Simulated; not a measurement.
## Single-point calculation of EuFeAsF (part 1 of 2)

EuFeAsF (8 atoms in the cell), computed with DFT PBE, scalar-relativistic, plane waves, PAW, no spin polarisation.

Figures and captions count atoms from 1; the log counts them from 0 in places.

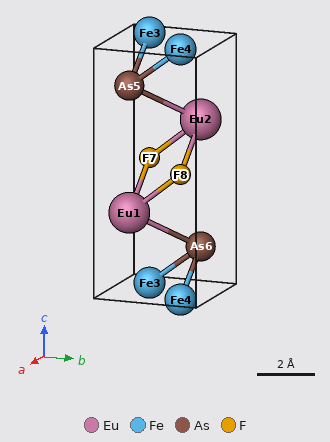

**Figure 1.** The input geometry (ball-and-stick view of the cell of the calculation, seen slightly off an axis; atoms are numbered from 1 in the order of the input). An atom can appear more than once, as a periodic image.

The input:
```yaml
crystal:
  lattice:
    - [2.7347988713, -2.7348617082, 0.0]
    - [2.7347988713, 2.7348617082, 0.0]
    - [0.0, 0.0, 9.0478038912]
  atoms:
    - { symbol: Eu, position: [0.75, 0.25, 0.3283267317] }
    - { symbol: Eu, position: [0.25, 0.75, 0.6716732683] }
    - { symbol: Fe, position: [0.25, 0.25, 0.0] }
    - { symbol: Fe, position: [0.75, 0.75, 0.0] }
    - { symbol: As, position: [0.75, 0.25, 0.8360058181] }
    - { symbol: As, position: [0.25, 0.75, 0.1639941819] }
    - { symbol: F, position: [0.25, 0.25, 0.5] }
    - { symbol: F, position: [0.75, 0.75, 0.5] }
basis:
  ecutwfc: 420
  ecutrho_ratio: 4
kpoints:
  mp_grid: { grid: [8, 8, 4] }
hamiltonian:
  xc: pbe
scf:
  occupations: { method: gaussian, width: 0.05 }
output:
  forces: true
  stress: true
  eigenvalues: true
```

Run as:
```bash
dft run input.yaml --threads 4 --pin off --max-ram 10240MiB --backend cpu --events-out ev --progress --plain --runs-dir out
```

The program's output:
```
Warning: 8 symmetry operations that the atoms keep within the bar at which the run's group was sought (crystal.symmetry.tolerance 1.0e-5, or twice it) were not taken beside the 8 unitary ones that the detection took (of a slab, those that keep its plane). If the more symmetric cell is meant, write the vectors of crystal.lattice to more decimals, or, with the positions in fractional coordinates, give it by lengths and angles (which lays the cell in the standard orientation, to which the deck's other Cartesian keys then refer), with the lengths that are meant to be equal typed equal, the angles likewise, and each angle that the symmetry fixes typed at its exact value (of a frozen-density pass: in the run whose state it reads). The detection then takes those 8 too, where the atoms keep them as a group. The lattice (crystal.lattice as typed, or as saved on a frozen-density pass laid at its state's geometry) misses each of them by more than the tolerance, the farthest off changing a squared length by the fraction 4.6e-5. The run does not impose them: its cell is that one, or, where this deck is also told that its lattice was moved onto its group, that cell laid onto the operations that were taken. If the cell is strained on purpose, what lies past the tolerance is rightly left out.
band count auto-derived: 68 (N_el = 110.0; filled up to band 55; 66 by the electrons, moments and atoms)
Engine: dft, x86_64-unknown-linux-gnu
Pseudopotentials: kind: paw
Pseudopotential: Eu, paw, valence charge 17, recommended cutoff 420 eV (normal), Eu.paw
Pseudopotential: Fe, paw, valence charge 16, recommended cutoff 420 eV (normal), Fe.paw
Pseudopotential: As, paw, valence charge 15, recommended cutoff 420 eV (normal), As.paw
Pseudopotential: F, paw, valence charge 7, recommended cutoff 420 eV (normal), F.paw
Functional definition: PBE
  parameter kappa = 0.804
  parameter beta = 0.06672455060314922
  exchange = pbe_x(kappa = kappa, mu = beta*pi^2/3)
  correlation = pbe_c(beta = beta)
Crystal: 8 atoms, lattice volume = 135.342 Å³
Basis set: ecut = 420 eV, 2687 PW (Γ), exchange–correlation on 54×54×128 points (8 copies of the dense FFT grid, shifted against one another)
Bands: 68, of which v1, the nominal top of the filled ones, is band 55 counted from 1 (54 counted from 0)
Symmetry: 8 space group operations
Space group: Cmme (ITA 67), of the structure as read, at distance tolerance 5.1e-5 Å
k-points: 63 of 256
Non-local potential: Eu, projectors of the file, l = 0: 3, l = 1: 2, l = 2: 2, l = 3: 3
Non-local potential: Fe, projectors of the file, l = 0: 3, l = 1: 2, l = 2: 3, l = 3: 1
Non-local potential: As, projectors of the file, l = 0: 2, l = 1: 2, l = 2: 3, l = 3: 1
Non-local potential: F, projectors of the file, l = 0: 2, l = 1: 2, l = 2: 1
PAW form: soft (Blöchl's): semilocal exchange-correlation on the pseudo side does not see the compensation charge
PAW one-centre angular grid: Eu, 590 points (default); XC on 64 Gauss nodes
PAW one-centre angular grid: Fe, 590 points (default); XC on 64 Gauss nodes
PAW one-centre angular grid: As, 590 points (default); XC on 64 Gauss nodes
PAW one-centre angular grid: F, 110 points (default); XC on 64 Gauss nodes
Initial density: superposition of atomic densities (neutral atoms: chi_scale 0, normalization atom), corrected by the library's trained network
Initial wavefunctions: pseudopotential atomic-orbital guess
Functional: x = pbe(κ = 0.804, μ = 0.2195149727645171), c = pbe(β = 0.06672455060314922)
SCF iter   1: F=—  HF=-37817.089938 eV  |F-HF|=—  |Δ(HF+E_count)|=         —  Δρ=1.19e-2  dr2=1.02e-1  ethr=1.77e-3  ⟨swp⟩=6.6  Hψ=15267  notcnv=0
preconditioner: auto → LDOS  [metal: Δε(μ)=0.005 eV  Ē_g=8.239 eV  σ=0.050 eV  W_gap=0.05  n_scr=38 (ndim 8)  ℏωp=26.7 eV  f_vac=0.016  D(μ)=128.59/eV (n_scr^D=5136)  β→1.0]
SCF iter   2: F=—  HF=-37817.569631 eV  |F-HF|=—  |Δ(HF+E_count)|=   4.80e-1  Δρ=1.04e-1  dr2=5.63e0  ethr=9.30e-5  ⟨swp⟩=2.2  Hψ=8858  notcnv=0  defer=84
SCF iter   3: F=—  HF=-37822.315559 eV  |F-HF|=—  |Δ(HF+E_count)|=    4.75e0  Δρ=1.65e-1  dr2=1.13e1  ethr=9.30e-5  ⟨swp⟩=3.3  Hψ=11627  notcnv=0  defer=84  recentre
SCF iter   4: F=—  HF=-37817.263958 eV  |F-HF|=—  |Δ(HF+E_count)|=    5.05e0  Δρ=3.95e-2  dr2=1.46e0  ethr=9.30e-5  ⟨swp⟩=3.0  Hψ=12146  notcnv=0  defer=120
SCF iter   5: F=—  HF=-37817.327623 eV  |F-HF|=—  |Δ(HF+E_count)|=   6.37e-2  Δρ=5.98e-2  dr2=1.91e0  ethr=9.30e-5  ⟨swp⟩=1.5  Hψ=4601  notcnv=0  defer=105
SCF iter   6: F=—  HF=-37817.465669 eV  |F-HF|=—  |Δ(HF+E_count)|=   1.38e-1  Δρ=7.81e-2  dr2=2.48e0  ethr=9.30e-5  ⟨swp⟩=2.0  Hψ=7847  notcnv=0  defer=105
SCF iter   7: F=—  HF=-37817.427335 eV  |F-HF|=—  |Δ(HF+E_count)|=   3.83e-2  Δρ=5.13e-2  dr2=1.31e0  ethr=9.30e-5  ⟨swp⟩=2.0  Hψ=4807  notcnv=0  defer=105
SCF iter   8: F=—  HF=-37817.370435 eV  |F-HF|=—  |Δ(HF+E_count)|=   5.69e-2  Δρ=2.98e-2  dr2=6.34e-1  ethr=9.30e-5  ⟨swp⟩=2.0  Hψ=4336  notcnv=0  defer=105
SCF iter   9: F=—  HF=-37817.346056 eV  |F-HF|=—  |Δ(HF+E_count)|=   2.44e-2  Δρ=2.06e-2  dr2=1.73e-1  ethr=9.30e-5  ⟨swp⟩=2.0  Hψ=4463  notcnv=0  defer=105
SCF iter  10: F=—  HF=-37817.345804 eV  |F-HF|=—  |Δ(HF+E_count)|=   2.52e-4  Δρ=2.12e-2  dr2=2.23e-1  ethr=9.30e-5  ⟨swp⟩=1.0  Hψ=4326  notcnv=0  defer=105
SCF iter  11: F=—  HF=-37817.331767 eV  |F-HF|=—  |Δ(HF+E_count)|=   1.40e-2  Δρ=8.19e-3  dr2=3.29e-2  ethr=9.30e-5  ⟨swp⟩=1.0  Hψ=4298  notcnv=0  defer=105
SCF iter  12: F=—  HF=-37817.332601 eV  |F-HF|=—  |Δ(HF+E_count)|=   8.34e-4  Δρ=2.72e-3  dr2=1.64e-2  ethr=2.99e-5  ⟨swp⟩=1.0  Hψ=4245  notcnv=0  defer=105
SCF iter  13: F=—  HF=-37817.330482 eV  |F-HF|=—  |Δ(HF+E_count)|=   2.12e-3  Δρ=2.34e-3  dr2=6.87e-3  ethr=1.49e-5  ⟨swp⟩=1.0  Hψ=4352  notcnv=0  defer=105
SCF iter  14: F=—  HF=-37817.332514 eV  |F-HF|=—  |Δ(HF+E_count)|=   2.03e-3  Δρ=8.86e-4  dr2=3.98e-4  ethr=6.25e-6  ⟨swp⟩=1.0  Hψ=4211  notcnv=0  defer=105
SCF iter  15: F=—  HF=-37817.332693 eV  |F-HF|=—  |Δ(HF+E_count)|=   1.79e-4  Δρ=1.16e-3  dr2=2.45e-3  ethr=3.62e-7  ⟨swp⟩=2.0  Hψ=5907  notcnv=0  defer=105
SCF iter  16: F=—  HF=-37817.332993 eV  |F-HF|=—  |Δ(HF+E_count)|=   3.00e-4  Δρ=1.61e-3  dr2=1.73e-3  ethr=3.62e-7  ⟨swp⟩=1.0  Hψ=4168  notcnv=0  defer=105
SCF iter  17: F=—  HF=-37817.333650 eV  |F-HF|=—  |Δ(HF+E_count)|=   6.57e-4  Δρ=3.69e-3  dr2=7.06e-3  ethr=3.62e-7  ⟨swp⟩=2.0  Hψ=7083  notcnv=0  defer=105  recentre
SCF iter  18: F=—  HF=-37817.333267 eV  |F-HF|=—  |Δ(HF+E_count)|=   3.84e-4  Δρ=1.75e-3  dr2=1.38e-3  ethr=3.62e-7  ⟨swp⟩=1.7  Hψ=4337  notcnv=0  defer=105
SCF iter  19: F=—  HF=-37817.333251 eV  |F-HF|=—  |Δ(HF+E_count)|=   1.52e-5  Δρ=6.35e-4  dr2=3.18e-4  ethr=3.62e-7  ⟨swp⟩=2.0  Hψ=4584  notcnv=0  defer=105
SCF iter  20: F=—  HF=-37817.333174 eV  |F-HF|=—  |Δ(HF+E_count)|=   7.69e-5  Δρ=7.19e-4  dr2=3.28e-4  ethr=2.89e-7  ⟨swp⟩=1.1  Hψ=4190  notcnv=0  defer=105
SCF iter  21: F=—  HF=-37817.333346 eV  |F-HF|=—  |Δ(HF+E_count)|=   1.71e-4  Δρ=4.85e-4  dr2=1.10e-4  ethr=2.89e-7  ⟨swp⟩=1.0  Hψ=4179  notcnv=0  defer=105
SCF iter  22: F=—  HF=-37817.333429 eV  |F-HF|=—  |Δ(HF+E_count)|=   8.37e-5  Δρ=1.67e-4  dr2=1.67e-5  ethr=9.97e-8  ⟨swp⟩=1.1  Hψ=4183  notcnv=0  defer=105
SCF iter  23: F=—  HF=-37817.333431 eV  |F-HF|=—  |Δ(HF+E_count)|=   1.85e-6  Δρ=1.31e-4  dr2=5.39e-6  ethr=1.52e-8  ⟨swp⟩=2.8  Hψ=7086  notcnv=0  defer=105
SCF iter  24: F=—  HF=-37817.333439 eV  |F-HF|=—  |Δ(HF+E_count)|=   7.52e-6  Δρ=2.14e-4  dr2=1.72e-5  ethr=4.90e-9  ⟨swp⟩=2.0  Hψ=5468  notcnv=0  defer=105
SCF iter  25: F=—  HF=-37817.333490 eV  |F-HF|=—  |Δ(HF+E_count)|=   5.12e-5  Δρ=1.15e-3  dr2=5.55e-4  ethr=4.90e-9  ⟨swp⟩=2.0  Hψ=7259  notcnv=0  defer=105  recentre
SCF iter  26: F=—  HF=-37817.333449 eV  |F-HF|=—  |Δ(HF+E_count)|=   4.10e-5  Δρ=5.85e-4  dr2=1.35e-4  ethr=4.90e-9  ⟨swp⟩=2.0  Hψ=7206  notcnv=0  defer=105
SCF iter  27: F=—  HF=-37817.333480 eV  |F-HF|=—  |Δ(HF+E_count)|=   3.05e-5  Δρ=5.87e-4  dr2=1.64e-4  ethr=4.90e-9  ⟨swp⟩=2.0  Hψ=7175  notcnv=0  defer=105
SCF iter  28: F=—  HF=-37817.333492 eV  |F-HF|=—  |Δ(HF+E_count)|=   1.22e-5  Δρ=5.05e-4  dr2=1.54e-4  ethr=4.90e-9  ⟨swp⟩=2.0  Hψ=7206  notcnv=0  defer=105
SCF iter  29: F=—  HF=-37817.333520 eV  |F-HF|=—  |Δ(HF+E_count)|=   2.81e-5  Δρ=2.87e-4  dr2=3.12e-5  ethr=4.90e-9  ⟨swp⟩=2.0  Hψ=6403  notcnv=0  defer=105
SCF iter  30: F=—  HF=-37817.333469 eV  |F-HF|=—  |Δ(HF+E_count)|=   5.09e-5  Δρ=1.13e-4  dr2=2.65e-6  ethr=4.90e-9  ⟨swp⟩=2.0  Hψ=6315  notcnv=0  defer=105
SCF iter  31: F=—  HF=-37817.333436 eV  |F-HF|=—  |Δ(HF+E_count)|=   3.34e-5  Δρ=7.97e-5  dr2=1.41e-6  ethr=2.41e-9  ⟨swp⟩=2.0  Hψ=7204  notcnv=0  defer=105
SCF iter  32: F=—  HF=-37817.333422 eV  |F-HF|=—  |Δ(HF+E_count)|=   1.40e-5  Δρ=1.44e-4  dr2=1.31e-5  ethr=1.28e-9  ⟨swp⟩=2.0  Hψ=6293  notcnv=0  defer=105
SCF iter  33: F=—  HF=-37817.333438 eV  |F-HF|=—  |Δ(HF+E_count)|=   1.61e-5  Δρ=1.13e-4  dr2=9.35e-6  ethr=1.28e-9  ⟨swp⟩=2.0  Hψ=7208  notcnv=0  defer=105
SCF iter  34: F=—  HF=-37817.333420 eV  |F-HF|=—  |Δ(HF+E_count)|=   1.78e-5  Δρ=7.38e-5  dr2=3.09e-6  ethr=1.28e-9  ⟨swp⟩=2.0  Hψ=7159  notcnv=0  defer=105
SCF iter  35: F=—  HF=-37817.333429 eV  |F-HF|=—  |Δ(HF+E_count)|=   9.50e-6  Δρ=1.10e-4  dr2=3.75e-6  ethr=1.28e-9  ⟨swp⟩=2.0  Hψ=6053  notcnv=0  defer=105
SCF iter  36: F=—  HF=-37817.333439 eV  |F-HF|=—  |Δ(HF+E_count)|=   9.95e-6  Δρ=1.63e-4  dr2=1.25e-5  ethr=1.28e-9  ⟨swp⟩=1.7  Hψ=4253  notcnv=0  defer=105
SCF iter  37: F=—  HF=-37817.333431 eV  |F-HF|=—  |Δ(HF+E_count)|=   8.51e-6  Δρ=6.78e-5  dr2=1.52e-6  ethr=1.28e-9  ⟨swp⟩=1.5  Hψ=4220  notcnv=0  defer=105
SCF iter  38: F=—  HF=-37817.333417 eV  |F-HF|=—  |Δ(HF+E_count)|=   1.36e-5  Δρ=4.29e-5  dr2=6.38e-7  ethr=1.28e-9  ⟨swp⟩=2.0  Hψ=6265  notcnv=0  defer=105
SCF iter  39: F=—  HF=-37817.333410 eV  |F-HF|=—  |Δ(HF+E_count)|=   7.22e-6  Δρ=4.22e-5  dr2=2.86e-6  ethr=5.80e-10  ⟨swp⟩=2.0  Hψ=7263  notcnv=0  defer=105
SCF iter  40: F=—  HF=-37817.333409 eV  |F-HF|=—  |Δ(HF+E_count)|=   4.90e-7  Δρ=1.34e-5  dr2=8.57e-8  ethr=9.09e-11  ⟨swp⟩=9.6  Hψ=19539  notcnv=0
SCF iter  41: F=—  HF=-37817.333410 eV  |F-HF|=—  |Δ(HF+E_count)|=   2.77e-7  Δρ=5.56e-5  dr2=1.32e-6  ethr=7.79e-11  ⟨swp⟩=5.0  Hψ=15571  notcnv=0  recentre
SCF iter  42: F=—  HF=-37817.333410 eV  |F-HF|=—  |Δ(HF+E_count)|=   2.68e-7  Δρ=2.90e-5  dr2=3.94e-7  ethr=7.79e-11  ⟨swp⟩=2.0  Hψ=7175  notcnv=0
SCF iter  43: F=-37817.333409 eV  HF=-37817.333409 eV  |F-HF|=3.18e-8  |Δ(HF+E_count)|=   2.80e-8  Δρ=4.27e-6  dr2=3.15e-8  ethr=7.79e-11  ⟨swp⟩=3.0  Hψ=14657  notcnv=0
SCF 1 converged in 43 iterations: F = -37817.333409 eV  dr2 = 3.15e-8
  greatest PAW one-centre occupation: 1.000 electrons in one spin orbital (limit 2), on the Fe atom at site 3 (counted from 0), in its partial waves of l = 1
Following the negative reading down, search 1: the free energy F (with its fill's electron-count term) along its direction. At the converged state itself: F - F(close) = +0.000e0 eV
  point 1 (+, 4.0e-4 eV away): F - F(close) = -1.157e-5 eV
  point 2 (+, 1.6e-3 eV away): F - F(close) = -4.519e-5 eV
  point 3 (+, 6.4e-3 eV away): F - F(close) = -1.650e-4 eV
  point 4 (+, 2.6e-2 eV away): F - F(close) = -4.709e-4 eV
  point 5 (+, 1.0e-1 eV away): F - F(close) = +5.015e-4 eV
  point 6 (-, 1.6e-3 eV away): F - F(close) = -5.088e-5 eV
  point 7 (-, 6.4e-3 eV away): F - F(close) = -2.050e-4 eV
  point 8 (-, 2.6e-2 eV away): F - F(close) = -7.789e-4 eV
  point 9 (-, 1.0e-1 eV away): F - F(close) = -1.920e-3 eV
  point 10 (-, 4.1e-1 eV away): F - F(close) = +1.346e-2 eV
Initial density: handed on by an earlier stage of this run
Initial wavefunctions: those handed on with the density
```

Time and hardware: the PBE single point behind this (8 atoms in its input) took 4.7 min (wall time) on 4 threads of Intel Xeon Platinum 8259CL (Skylake/Cascade Lake), with a peak memory of 2.1 GiB. The host was shared, and the program was a development build.
